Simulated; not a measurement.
# The Ta2CS2 MXene monolayer between two gates

How does the Ta2CS2 MXene monolayer take up charge from its gate?

Program: an electronic-structure code. Level of theory: plane-wave DFT, PBE-D3(BJ), built-in PAW. Results are calculated unless marked as measured.

## 1. The starting structure

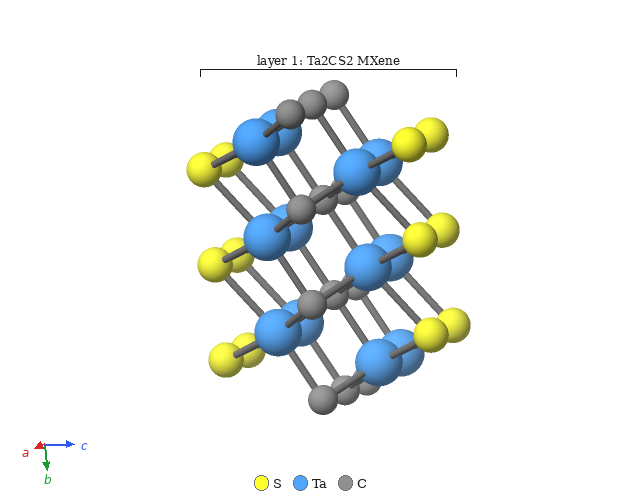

Start, viewed from the side, with the c axis across the page; sulfur yellow, tantalum blue, carbon grey. 2×3×1 cells are drawn. Some periodic images of atoms are drawn too.

The cell holds 5 atoms: 2 S, 2 Ta and 1 C. Cell: a = 3.226 Å, b = 3.226 Å, c = 43.216 Å, α = 90.0°, β = 90.0°, γ = 120.0°. Vacuum lies along c.

## 2. Relaxation

The starting cell is a guess, so the in-plane lattice and the atoms are relaxed first, with the slab cut off from its images along the normal.

input.yaml reads:

```yaml
crystal:
  lattice:
    - [3.22608, 0.0, 0.0]
    - [-1.61304, 2.7938672346, 0.0]
    - [0.0, 0.0, 43.2163980777]
  atoms:
    - { symbol: S, position: [0.3333333333, 0.6666666667, 0.4292352168] }
    - { symbol: Ta, position: [0.6666666667, 0.3333333333, 0.470545319] }
    - { symbol: C, position: [0.0, 0.0, 0.5] }
    - { symbol: Ta, position: [0.3333333333, 0.6666666667, 0.529454681] }
    - { symbol: S, position: [0.6666666667, 0.3333333333, 0.5707647832] }
  periodic: [true, true, false]
kpoints:
  mp_grid: { grid: [12, 12, 1] }
hamiltonian:
  xc: pbe
  dispersion: d3bj
scf:
  occupations: { method: fermi_dirac, width: 0.05 }
  convergence: { dr2_threshold: 1.0e-09 }
relax:
  f_tol: 0.004
  max_steps: 90
  cell: {}
output:
  write_potential: true
  write_density: true
  volumetric_format: npy
```

Run with:

```console
dft run input.yaml --threads 4 --pin off --max-ram 12288MiB --backend cpu --events-out ev --progress --plain --runs-dir out
```

Numbers of over 12 decimals in the logs are rounded to 6 here.

Log:

```text
Warning: relax.cell: scf.convergence.dr2_threshold = 1e-9 eV is looser than the 1.92501461973e-10 eV advised for a relaxation that steers and ends on the stress (1e-10 eV for each atom of the cell: 5, times the square of relax.cell.stress_2d_tol = 0.05 N/m over 16.1 Å (the atoms' height at the walk's start and 5 Å past either face), 3.102e-2 GPa, over a crystal's default 0.05). What an SCF threshold leaves in a stress goes as its square root, and in the free energy as the threshold itself, and one threshold admits the most on a small cell: [figures from the program's tests cut] Set scf.convergence.dr2_threshold to 1.92501461973e-10 eV or tighter. [rest of the remark cut]
Engine: dft, aarch64-unknown-linux-gnu
Pseudopotentials: kind: paw
Pseudopotential: S, paw, valence charge 6, recommended cutoff 420 eV (normal), S.paw
Pseudopotential: Ta, paw, valence charge 13, recommended cutoff 420 eV (normal), Ta.paw
Pseudopotential: C, paw, valence charge 4, recommended cutoff 420 eV (normal), C.paw
Functional definition: PBE
  parameter kappa = 0.804
  parameter beta = 0.066725
  exchange = pbe_x(kappa = kappa, mu = beta*pi^2/3)
  correlation = pbe_c(beta = beta)
Crystal: 5 atoms, lattice volume = 389.520 Å³
Basis set: ecut = 420 eV, 7741 PW (Γ), exchange–correlation on 48×48×600 points (8 copies of the dense FFT grid, shifted against one another)
Bands: 26, of which v1, the nominal top of the filled ones, is band 21 counted from 1 (20 counted from 0)
Symmetry: 12 space group operations
Space group: P-3m1 (ITA 164), of the structure as read, at distance tolerance 7.3e-5 Å
k-points: 19 of 144
Non-local potential: S, projectors of the file, l = 0: 2, l = 1: 2, l = 2: 2
Non-local potential: Ta, projectors of the file, l = 0: 3, l = 1: 2, l = 2: 2, l = 3: 1
Non-local potential: C, projectors of the file, l = 0: 2, l = 1: 2, l = 2: 1
PAW form: soft (Blöchl's): semilocal exchange-correlation on the pseudo side does not see the compensation charge
PAW one-centre angular grid: S, 110 points (default); XC on 64 Gauss nodes
PAW one-centre angular grid: Ta, 590 points (default); XC on 64 Gauss nodes
PAW one-centre angular grid: C, 110 points (default); XC on 64 Gauss nodes
Initial density: superposition of atomic densities (neutral atoms: chi_scale 0, normalization atom), corrected by the library's trained network
Initial wavefunctions: pseudopotential atomic-orbital guess
Functional: x = pbe(κ = 0.804, μ = 0.219515), c = pbe(β = 0.066725)
SCF iter   1: F=—  HF=-21925.524013 eV  |F-HF|=—  |Δ(HF+E_count)|=         —  Δρ=1.76e-3  dr2=6.50e-2  ethr=1.77e-3  ⟨swp⟩=14.1  Hψ=3863  notcnv=0
preconditioner: auto → LDOS  [metal: Δε(μ)=0.069 eV  Ē_g=7.717 eV  σ=0.050 eV  W_gap=0.33  n_scr=24 (ndim 8)  ℏωp=9.6 eV  f_vac=0.770  D(μ)=2.02/eV (n_scr^D=12)  β→1.0]
SCF iter   2: F=—  HF=-21925.524129 eV  |F-HF|=—  |Δ(HF+E_count)|=   1.16e-4  Δρ=6.50e-4  dr2=4.55e-3  ethr=1.55e-4  ⟨swp⟩=4.0  Hψ=1272  notcnv=0  defer=1
SCF iter   3: F=—  HF=-21925.523873 eV  |F-HF|=—  |Δ(HF+E_count)|=   2.56e-4  Δρ=1.90e-4  dr2=4.38e-4  ethr=1.08e-5  ⟨swp⟩=3.3  Hψ=991  notcnv=0  defer=1
SCF iter   4: F=—  HF=-21925.523869 eV  |F-HF|=—  |Δ(HF+E_count)|=   4.62e-6  Δρ=5.65e-5  dr2=1.80e-5  ethr=1.04e-6  ⟨swp⟩=3.5  Hψ=1105  notcnv=0  defer=1
SCF iter   5: F=—  HF=-21925.523880 eV  |F-HF|=—  |Δ(HF+E_count)|=   1.17e-5  Δρ=1.16e-5  dr2=3.07e-7  ethr=4.28e-8  ⟨swp⟩=3.4  Hψ=1161  notcnv=0  defer=1
SCF iter   6: F=—  HF=-21925.523703 eV  |F-HF|=—  |Δ(HF+E_count)|=   1.77e-4  Δρ=2.50e-6  dr2=1.65e-8  ethr=7.30e-10  ⟨swp⟩=3.8  Hψ=1282  notcnv=0  defer=1
SCF iter   7: F=-21925.523703 eV  HF=-21925.523703 eV  |F-HF|=1.23e-8  |Δ(HF+E_count)|=   9.35e-8  Δρ=6.69e-7  dr2=9.11e-10  ethr=2.38e-12  ⟨swp⟩=15.2  Hψ=5023  notcnv=0
SCF 1 converged in 7 iterations: F = -21925.523703 eV  dr2 = 9.11e-10
  greatest PAW one-centre occupation: 0.999 electrons in one spin orbital (limit 2), on the Ta atom at site 3 (counted from 0), in its partial waves of l = 0
relax step   1: F+E_penalty+E_count = -21925.52370336 eV  Δ(F+E_penalty+E_count) = +0.000e0 eV  max|allowed force component| = 1.952e0 eV/Å  Δτ_max = 0.0000 Å  P = -4.967 N/m  Ω = 389.520 Å³  fix = [c, alpha, beta]  reactions: c -0.000 N/m  (7 SCF iters, accepted)
Crystal: 5 atoms, lattice volume = 388.713 Å³
Initial density: handed on by an earlier stage of this run
Initial wavefunctions: those handed on with the density
iter 1 solved again at ethr=7.68e-4 eV; its pass at ethr=3.10e-3 eV (dr2=3.22e-1 eV) is discarded
SCF iter   1: F=—  HF=-21926.018842 eV  |F-HF|=—  |Δ(HF+E_count)|=         —  Δρ=5.85e-3  dr2=3.37e-1  ethr=7.68e-4  ⟨swp⟩=2.6  Hψ=4738  notcnv=0
preconditioner: auto → LDOS  [metal: Δε(μ)=0.057 eV  Ē_g=8.089 eV  σ=0.050 eV  W_gap=0.28  n_scr=24 (ndim 8)  ℏωp=9.6 eV  f_vac=0.782  D(μ)=1.95/eV (n_scr^D=12)  β→1.0]
SCF iter   2: F=—  HF=-21925.987086 eV  |F-HF|=—  |Δ(HF+E_count)|=   3.18e-2  Δρ=2.26e-3  dr2=5.72e-2  ethr=7.68e-4  ⟨swp⟩=4.6  Hψ=1039  notcnv=0
SCF iter   3: F=—  HF=-21925.976099 eV  |F-HF|=—  |Δ(HF+E_count)|=   1.10e-2  Δρ=6.71e-4  dr2=4.73e-3  ethr=1.36e-4  ⟨swp⟩=3.9  Hψ=1182  notcnv=0  defer=2
SCF iter   4: F=—  HF=-21925.975328 eV  |F-HF|=—  |Δ(HF+E_count)|=   7.71e-4  Δρ=1.35e-4  dr2=1.03e-4  ethr=1.13e-5  ⟨swp⟩=3.5  Hψ=1038  notcnv=0
SCF iter   5: F=—  HF=-21925.975359 eV  |F-HF|=—  |Δ(HF+E_count)|=   3.04e-5  Δρ=3.21e-5  dr2=6.03e-6  ethr=2.46e-7  ⟨swp⟩=3.4  Hψ=1183  notcnv=0
SCF iter   6: F=—  HF=-21925.975413 eV  |F-HF|=—  |Δ(HF+E_count)|=   5.45e-5  Δρ=7.91e-6  dr2=1.68e-7  ethr=1.44e-8  ⟨swp⟩=3.5  Hψ=1204  notcnv=0
SCF iter   7: F=—  HF=-21925.975233 eV  |F-HF|=—  |Δ(HF+E_count)|=   1.80e-4  Δρ=2.41e-6  dr2=2.06e-8  ethr=4.01e-10  ⟨swp⟩=3.7  Hψ=1241  notcnv=0
SCF iter   8: F=-21925.975233 eV  HF=-21925.975233 eV  |F-HF|=1.57e-8  |Δ(HF+E_count)|=   2.73e-8  Δρ=5.28e-7  dr2=5.32e-10  ethr=2.38e-12  ⟨swp⟩=13.2  Hψ=5601  notcnv=0
SCF 2 converged in 8 iterations: F = -21925.975233 eV  dr2 = 5.32e-10
relax step   2: F+E_penalty+E_count = -21925.97523318 eV  Δ(F+E_penalty+E_count) = -4.515e-1 eV  max|allowed force component| = 2.724e-1 eV/Å  Δτ_max = 0.1948 Å  P = +2.118 N/m  Ω = 388.713 Å³  energy of the carried Pulay correction = +9.886e-5 eV  fix = [c, alpha, beta]  reactions: c +0.000 N/m  (8 SCF iters, accepted)
Crystal: 5 atoms, lattice volume = 399.568 Å³
Basis set: ecut = 420 eV, 7933 PW (Γ), exchange–correlation on 48×48×600 points (8 copies of the dense FFT grid, shifted against one another)
iter 1 solved again at ethr=3.11e-5 eV; its pass at ethr=3.10e-3 eV (dr2=1.31e-2 eV) is discarded
SCF iter   1: F=—  HF=-21926.000117 eV  |F-HF|=—  |Δ(HF+E_count)|=         —  Δρ=2.20e-3  dr2=1.35e-2  ethr=3.11e-5  ⟨swp⟩=4.5  Hψ=5216  notcnv=0
preconditioner: auto → LDOS  [metal: Δε(μ)=0.036 eV  Ē_g=8.103 eV  σ=0.050 eV  W_gap=0.18  n_scr=24 (ndim 8)  ℏωp=9.5 eV  f_vac=0.784  D(μ)=2.02/eV (n_scr^D=12)  β→1.0]
SCF iter   2: F=—  HF=-21925.998072 eV  |F-HF|=—  |Δ(HF+E_count)|=   2.04e-3  Δρ=5.86e-4  dr2=1.28e-3  ethr=3.11e-5  ⟨swp⟩=2.3  Hψ=787  notcnv=0
SCF iter   3: F=—  HF=-21925.997909 eV  |F-HF|=—  |Δ(HF+E_count)|=   1.63e-4  Δρ=1.71e-4  dr2=1.54e-4  ethr=3.05e-6  ⟨swp⟩=4.0  Hψ=1161  notcnv=0
SCF iter   4: F=—  HF=-21925.997875 eV  |F-HF|=—  |Δ(HF+E_count)|=   3.39e-5  Δρ=3.74e-5  dr2=9.34e-6  ethr=3.67e-7  ⟨swp⟩=3.5  Hψ=1083  notcnv=0
SCF iter   5: F=—  HF=-21925.997800 eV  |F-HF|=—  |Δ(HF+E_count)|=   7.53e-5  Δρ=8.24e-6  dr2=4.05e-7  ethr=2.22e-8  ⟨swp⟩=3.4  Hψ=1118  notcnv=0
SCF iter   6: F=—  HF=-21925.997621 eV  |F-HF|=—  |Δ(HF+E_count)|=   1.79e-4  Δρ=2.07e-6  dr2=1.08e-8  ethr=9.65e-10  ⟨swp⟩=3.7  Hψ=1185  notcnv=0
SCF iter   7: F=-21925.997621 eV  HF=-21925.997621 eV  |F-HF|=1.42e-8  |Δ(HF+E_count)|=   8.91e-8  Δρ=4.73e-7  dr2=5.55e-10  ethr=2.38e-12  ⟨swp⟩=15.3  Hψ=5196  notcnv=0
SCF 3 converged in 7 iterations: F = -21925.997621 eV  dr2 = 5.55e-10
relax step   3: F+E_penalty+E_count = -21925.99762116 eV  Δ(F+E_penalty+E_count) = -2.239e-2 eV  max|allowed force component| = 3.433e-1 eV/Å  Δτ_max = 0.0653 Å  P = -0.488 N/m  Ω = 399.568 Å³  energy of the carried Pulay correction = -1.214e-3 eV  fix = [c, alpha, beta]  reactions: c -0.000 N/m  (7 SCF iters, accepted)
[...]
relax step   4: F+E_penalty+E_count = -21926.00346834 eV  Δ(F+E_penalty+E_count) = -5.847e-3 eV  max|allowed force component| = 2.828e-2 eV/Å  Δτ_max = 0.0147 Å  P = +0.082 N/m  Ω = 397.020 Å³  energy of the carried Pulay correction = -9.090e-4 eV  fix = [c, alpha, beta]  reactions: c +0.000 N/m  (7 SCF iters, accepted)
[...]
relax step   5: F+E_penalty+E_count = -21926.00347739 eV  Δ(F+E_penalty+E_count) = -9.053e-6 eV  max|allowed force component| = 3.873e-3 eV/Å  Δτ_max = 0.0008 Å  P = -0.000 N/m  Ω = 397.225 Å³  energy of the carried Pulay correction = -9.336e-4 eV  fix = [c, alpha, beta]  reactions: c -0.000 N/m  (5 SCF iters, accepted)
[...]
relax step   6: F+E_penalty+E_count = -21926.00456984 eV  Δ(F+E_penalty+E_count) = -1.092e-3 eV  max|allowed force component| = 4.133e-3 eV/Å  Δτ_max = 0.0000 Å  P = +0.020 N/m  Ω = 397.225 Å³  fix = [c, alpha, beta]  reactions: c +0.000 N/m  stress off target by 2.02e-2 N/m on what of the cell is left free  SCF on the basis re-selected at this cell (its energy is not comparable with the rows above)  (4 SCF iters)
[...]
relax step   7: F+E_penalty+E_count = -21926.00457039 eV  Δ(F+E_penalty+E_count) = -5.519e-7 eV  max|allowed force component| = 3.611e-4 eV/Å  Δτ_max = 0.0001 Å  P = +0.016 N/m  Ω = 397.225 Å³  fix = [c, alpha, beta]  reactions: c +0.000 N/m  (4 SCF iters, accepted)
iter 1 solved again at ethr=2.22e-7 eV; its pass at ethr=3.10e-3 eV (dr2=9.32e-5 eV) is discarded
SCF iter   1: F=—  HF=-21926.004835 eV  |F-HF|=—  |Δ(HF+E_count)|=         —  Δρ=7.17e-7  dr2=1.70e-9  ethr=2.22e-7  ⟨swp⟩=6.9  Hψ=6696  notcnv=0
eigensolver tolerance schedule: the retry pair's looser diagonalisation over-reported the residual by 54710.78 of it (diagonalisation noise at an unbounded share of the residual, at the tolerance the schedule requests for it); recorded, not acted on — ethr = c·dr2/N_el stays at c = 1.0e-1
SCF iter   2: F=—  HF=-21926.004570 eV  |F-HF|=—  |Δ(HF+E_count)|=   2.65e-4  Δρ=8.92e-7  dr2=3.33e-9  ethr=4.05e-12  ⟨swp⟩=8.3  Hψ=2782  notcnv=0
SCF iter   3: F=-21926.004570 eV  HF=-21926.004570 eV  |F-HF|=4.18e-10  |Δ(HF+E_count)|=   2.40e-9  Δρ=4.12e-7  dr2=4.74e-10  ethr=2.38e-12  ⟨swp⟩=17.1  Hψ=5513  notcnv=0
SCF 8 converged in 3 iterations: F = -21926.004570 eV  dr2 = 4.74e-10
relax step   8: F+E_penalty+E_count = -21926.00457039 eV  Δ(F+E_penalty+E_count) = +1.419e-10 eV  max|allowed force component| = 3.680e-4 eV/Å  Δτ_max = 0.0000 Å  P = +0.016 N/m  Ω = 397.225 Å³  fix = [c, alpha, beta]  reactions: c +0.000 N/m  stress off target by 1.62e-2 N/m on what of the cell is left free  SCF on the basis re-selected at this cell (its energy is not comparable with the rows above)  (3 SCF iters)
basis re-selected at this cell: Δ(F+E_penalty+E_count) = +1.419e-10 eV, ΔP = -0.000 N/m vs the last step (what re-selecting the basis moved, of the pressure what is left beyond the Pulay correction that the steps carried, after the strain that the cell walked since its last selection, with what the two solves' SCF thresholds leave and, on support functions, any second-order correction that the steps lacked; it is no  [...]
WARN: The output density's exchange-correlation potential varies sharply where the density is thin. Do not read a vacuum level from v_tot or v_xc, or from such a field of the output density. On a cell that repeats whose density bears no net charge and no dipole along the vacuum's axis use v_es (v_loc + v_h of the components); under efield.dipole_correction with no amplitude use v_es + v_field, which holds any externa [...]
SCF converged after 3 iterations
Free energy (F): -21926.004570 eV
Harris-Foulkes:  -21926.004570 eV  (|F-HF|=4.18e-10)
Internal energy: -21925.989137 eV  (E = F + TS)
E sigma→0 (E₀):  -21925.996854 eV
Entropy (-TS):   -0.015433 eV (-3.087 meV/atom)
Fermi energy:    -5.342178 eV
--- Per-component energies (eV) ---
  E_band       = -1072.329395
  E_kinetic    = 1037.115669
  E_local      = -152400.581470  (includes V_loc(G=0)·N_el)
  E_nonlocal   = 112.467944
  E_hartree    = 75533.771261
  E_xc         = -681.650020
  E_vxc        = -645.776062  (∫ρ·V_xc dr)
  E_paw        = -18093.225538  (= ΣΔE_a)
  E_vpaw       = -243.096221  (= ΣTr[D̂ρ^β])
  E_aug_tail   = 0.000322  (compensation charges beyond the density's cutoff)
  E_ewald      = 72567.842387
  E_disp       = -1.729693  (pairwise vdW)
  E_smearing   = -0.015433  (= −TS)
  E_closure    = -0.000000  (closes the sum)
  Σ components = -21926.004570   (vs F -21926.004570, Δ=0.00e0)
--- Forces (eV/Å), atoms counted from 1 ---
  atom   1  S     -0.00000000    -0.00000000     0.00036799
  atom   2  Ta     0.00000000    -0.00000000    -0.00006805
  atom   3  C     -0.00000000     0.00000000     0.00000000
  atom   4  Ta     0.00000000     0.00000000     0.00006805
  atom   5  S      0.00000000     0.00000000    -0.00036799
  max |Σ_I F_I| component: 2.78e-17 eV/Å
--- 2D stress c σ (N/m, compression-positive) ---
        0.016163       0.000000      -0.000000
       -0.000000       0.016163      -0.000000
       -0.000000      -0.000000       0.000000
  P = ½ c Tr σ = 0.0162 N/m
--- Band table (eV; the first three rows and the last of 19) ---
  k-point 0: bands = [... 17 lower, -7.5319, -6.0591, -6.0591, -5.5848, -5.5848, -5.4805, -3.5124, -3.5124, ... 1 higher]
  k-point 1: bands = [... 17 lower, -7.2477, -6.7710, -6.5449, -5.8708, -5.1766, -4.9664, -3.5409, -3.3380, ... 1 higher]
  k-point 2: bands = [... 17 lower, -7.5756, -7.2100, -6.9501, -6.4131, -4.8292, -4.5141, -3.4877, -2.8282, ... 1 higher]
  k-point 18: bands = [... 17 lower, -9.1502, -8.8509, -8.8509, -4.4542, -4.4542, -4.4154, -2.2859, -2.2859, ... 1 higher]
  the weakly bound empty levels are not read free of the cell's end (no_gap_told)
--- Relaxed structure (6 steps of the walk, 6 accepted, 2 SCFs on fresh bases) ---
  F+E_penalty+E_count = -21926.00457039 eV   max|allowed force component| = 3.680e-4 eV/Å   (the final SCF, on the basis selected at the relaxed cell)
  cell:  # Å, volume = 397.2246 Å³
    - [3.257831, 0.0, 0]
    - [-1.628915, 2.821364, 0]
    - [0, 0, 43.2163980777]
  atoms:
    - { symbol: S, position: [0.333333, 0.666667, 0.434925] }
    - { symbol: Ta, position: [0.666667, 0.333333, 0.472575] }
    - { symbol: C, position: [0, 0, 0.500000] }
    - { symbol: Ta, position: [0.333333, 0.666667, 0.527425] }
    - { symbol: S, position: [0.666667, 0.333333, 0.565075] }
```

The job ended after 28 s (4 threads of Arm Neoverse V1, shared host; peak memory 0.81 GiB).

Step by step:

```
step  energy less that of the first step (eV)  largest force component (eV/Å)  volume (Å³)
   1                                   0.0000                          1.9521       389.52
   2                                  -0.4515                          0.2724       388.71
   3                                  -0.4739                          0.3433       399.57
   4                                  -0.4798                          0.0283       397.02
   5                                  -0.4798                          0.0039       397.22
  6*                                  -0.4809                          0.0041       397.22
   7                                  -0.4809                          0.0004       397.22
  8*                                  -0.4809                          0.0004       397.22
```

Relaxation steps marked * repeat the geometry before them on a plane-wave basis chosen anew for their cell, so energy and pressure can jump there.

The run keeps the 12 symmetry operations that it works with, so distortions that break them were not tested.

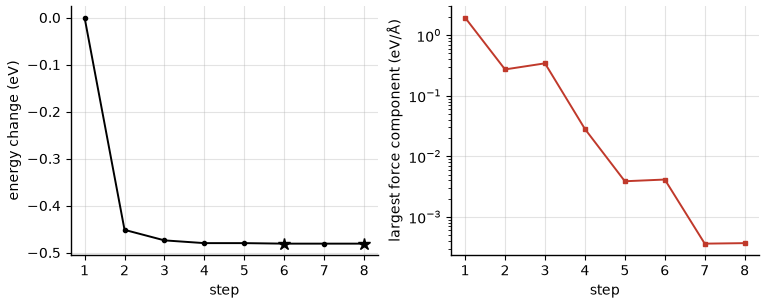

Energy and largest force along the relaxation. Stars mark steps on a basis chosen anew.

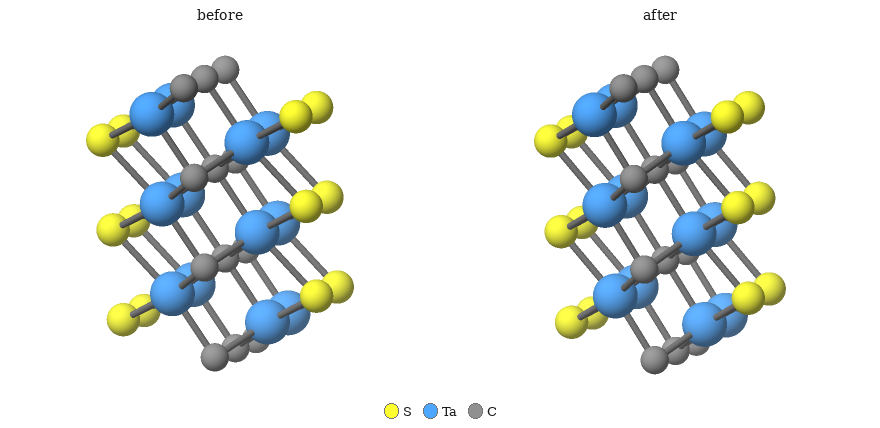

The structure before and after the relaxation, drawn at the same scale.

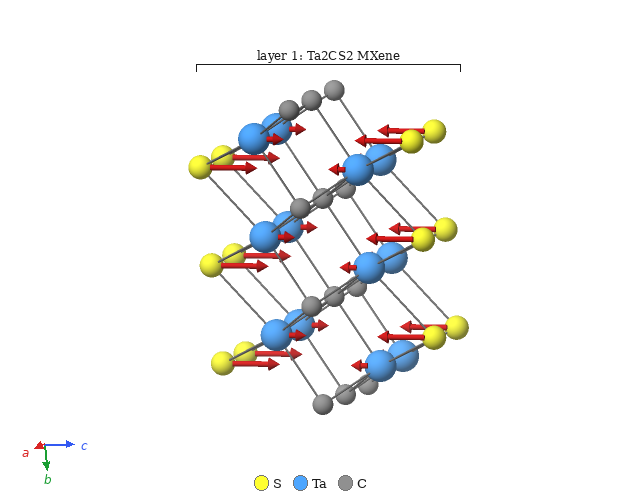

Displacements in the relaxation, exaggerated, measured against the changing cell; the longest in the cell stands for 0.25 Å. 2×3×1 cells are drawn. Some periodic images of atoms are drawn too.

```
cell as run  before  after  change
      a (Å)   3.226  3.258  +1.0 %
      b (Å)   3.226  3.258  +1.0 %
```

The atoms that moved most (Å, along periodic axes as changes of fractional coordinates times the final cell, across vacuum about the mean position):

```
atom     dx     dy      dz  length
  S1  0.000  0.000   0.246   0.246
  S5  0.000  0.000  -0.246   0.246
 Ta2  0.000  0.000   0.088   0.088
 Ta4  0.000  0.000  -0.088   0.088
```

The relaxed structure:

```xyz
5
Lattice="3.2578 0.0000 0.0000 -1.6289 2.8214 0.0000 0.0000 0.0000 43.2164" Properties=species:S:1:pos:R:3
S     0.0000    1.8809   18.7959
Ta    1.6289    0.9405   20.4230
C     0.0000    0.0000   21.6082
Ta    0.0000    1.8809   22.7934
S     1.6289    0.9405   24.4205
```

Numbers from this step:

- energy at zero smearing: -21925.9969 eV

The lattice constant a goes from 3.226 to 3.258 Å.

[end of part 1 of 4]

[Logs are printed without paths, hosts, clocks, repeated set-up lines and the standing remarks that a program may print on its own settings, such as how far it seeks lower states.]

[Hosts, paths, dates, database ids (printed as entryN), source tags and the programs' standing remarks are cut or masked in the printed files.]

[Maps of the electrostatic potential energy from the program leave out the sawtooth potential of an applied field or a dipole correction, so their vacuum need not be flat; planar profiles and work functions include it.]
